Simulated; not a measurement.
# CBFO$_{2}$ (SMILES O=BC(=O)F): what the fields show

Input

```
crystal:
  periodic: [false, false, false]
  atoms:
    - symbol: C
      position_ang: [-0.182594, 0.510379, 1.251480]
    - symbol: B
      position_ang: [-0.487242, 0.265201, -0.272426]
    - symbol: F
      position_ang: [0.432594, 1.685588, 1.459793]
    - symbol: O
      position_ang: [-0.739710, 0.035317, -1.422560]
    - symbol: O
      position_ang: [-0.449848, -0.231074, 2.135093]
basis:
  gaussian: {orbitals: def2-TZVPD}
total_charge: 0
output: {forces: true, orbitals: {seedname: orbitals}}
hamiltonian: {xc: {name: PBE0}}
```

Command:

```sh
dft run input.yaml --threads 1 --pin off --max-ram 2610MiB --events-out events.jsonl --progress --plain --runs-dir runs
```

Geometry: B3LYP-D3(BJ)/def2-SVP.

Theory: isolated molecule in a Gaussian basis; Kohn-Sham density functional theory, functional PBE0.

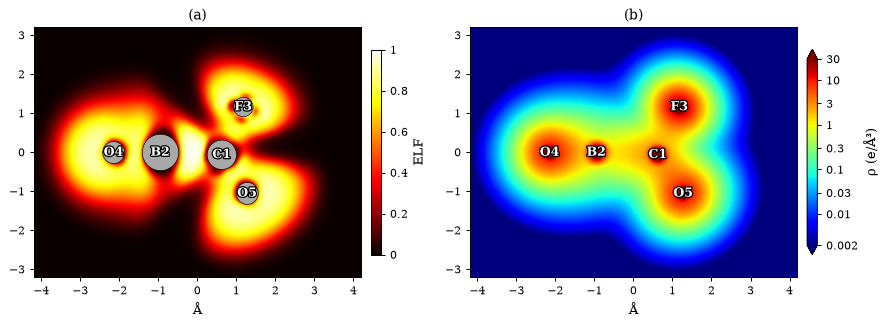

Figure 1. (a) electron localisation function; (b) total electron density on the molecular plane. Grey discs cover the atomic cores in the ELF map.

Interpret the plot.

Atoms in the plane: C, B, F and O. C–O (1.18 Å): ρ at the midpoint is about 3.6 e/Å³; the ELF peaks at about 0.85 between the atoms (a short, multiple covalent bond). B–O (1.20 Å): ρ is about 3.2 e/Å³ halfway; the ELF peaks at about 0.85 between the atoms: a polar covalent bond. C–F (1.34 Å): ρ is about 2.3 e/Å³ halfway; the ELF peaks at about 0.80 between the atoms; a polar covalent bond. C–B (1.57 Å): the density is about 1.4 e/Å³ at the midpoint; the ELF peaks at about 1 between the atoms; a shared electron pair. The ELF also peaks beside O5, O4 and F3, away from the bonds: lone-pair regions.

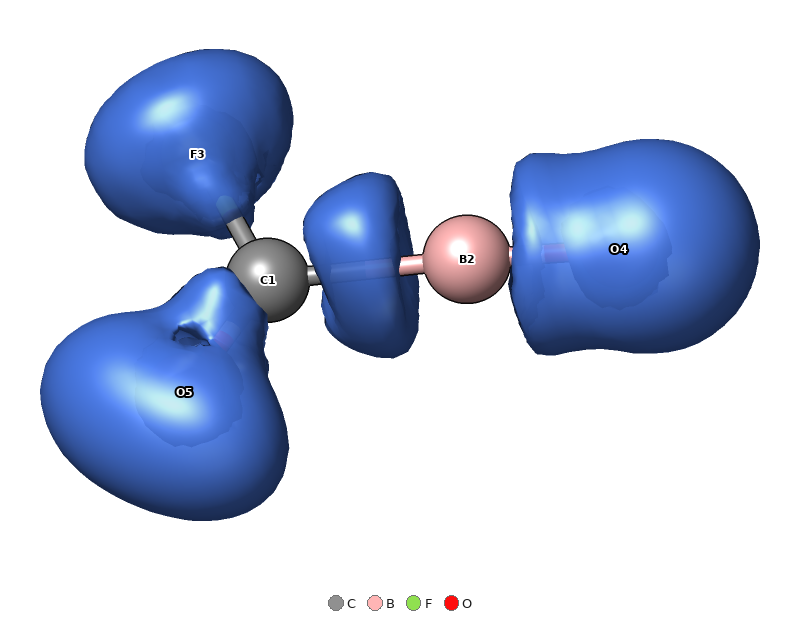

Figure 2. Isosurface of the electron localisation function at 0.75 (blue), seen at an oblique angle. Only the valence region is drawn (cores and ρ < 0.01 e/Å³ removed).

What do the ELF domains correspond to?

At this value the surface marks out one region between bonded B–C atoms (shared pairs), one region on F in which the atom's valence shell and bonds are merged and two regions on O in which the atom's valence shell and bonds are merged.

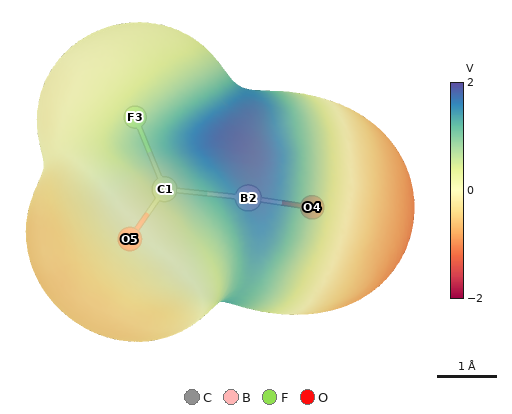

Figure 3. The electrostatic potential painted on the density surface at 0.001 e/bohr³, seen at a tilt; the colour scale runs from red (negative) to blue (positive).

Which sites attract a positive test charge, and which a negative one?

A positive charge is drawn to the negative regions and a negative charge to the positive ones. The most negative region (about −1.1 V) lies over O4, the most positive (about +1.9 V) over C1 and B2. O4 is a likely acceptor of a hydrogen bond.

What dipole moment does the calculation give?

Its dipole moment is 1.05 D.

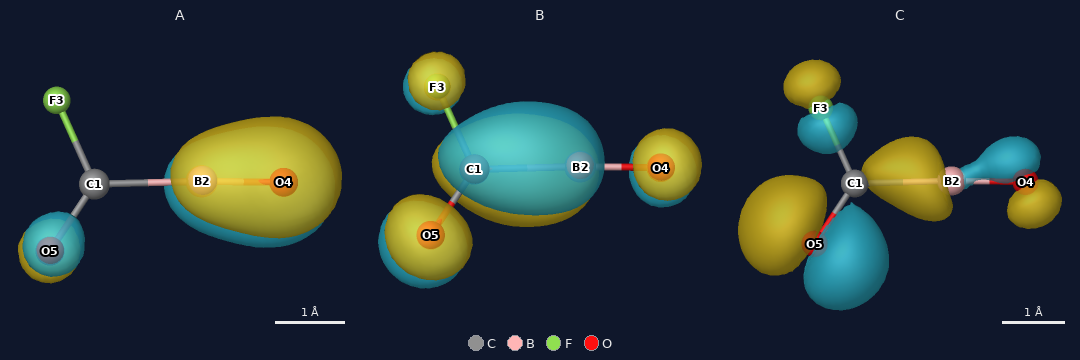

Figure 4. Three frontier orbitals at ±0.15 Å⁻³ᐟ² (yellow and cyan are the two phases), in no order.

Which picture is the HOMO−1, the HOMO and the LUMO?

A is the HOMO−1 (−11.15 eV). It lies mainly on O4 (about 70 %) and B2 (about 25 %); it changes sign across the molecular plane (π type); π-bonding across B2–O4. C is the HOMO (−10.29 eV). Its weight (Hirshfeld) is mainly on O5 (about 65 %), C1 (about 10 %), F3 (about 10 %), B2 (about 10 %) and O4 (about 5 %); it is symmetric in the molecular plane (an in-plane orbital: σ, lone-pair or in-plane π type). B is the LUMO (−3.07 eV). By Hirshfeld shares it lies mainly on C1 (about 35 %), O5 (about 25 %), B2 (about 25 %), O4 (about 10 %) and F3 (about 5 %); it changes sign across the molecular plane (π type); π-bonding across C1–B2; π-antibonding (a node) across C1–O5 and B2–O4.

What is the HOMO–LUMO gap?

7.22 eV between the orbital energies.

Timing: the run behind this (5 atoms in its input) took 12 s on one thread of Intel Xeon at 2.5 GHz (Skylake/Cascade Lake). The host was shared with other jobs. The program was a development build.
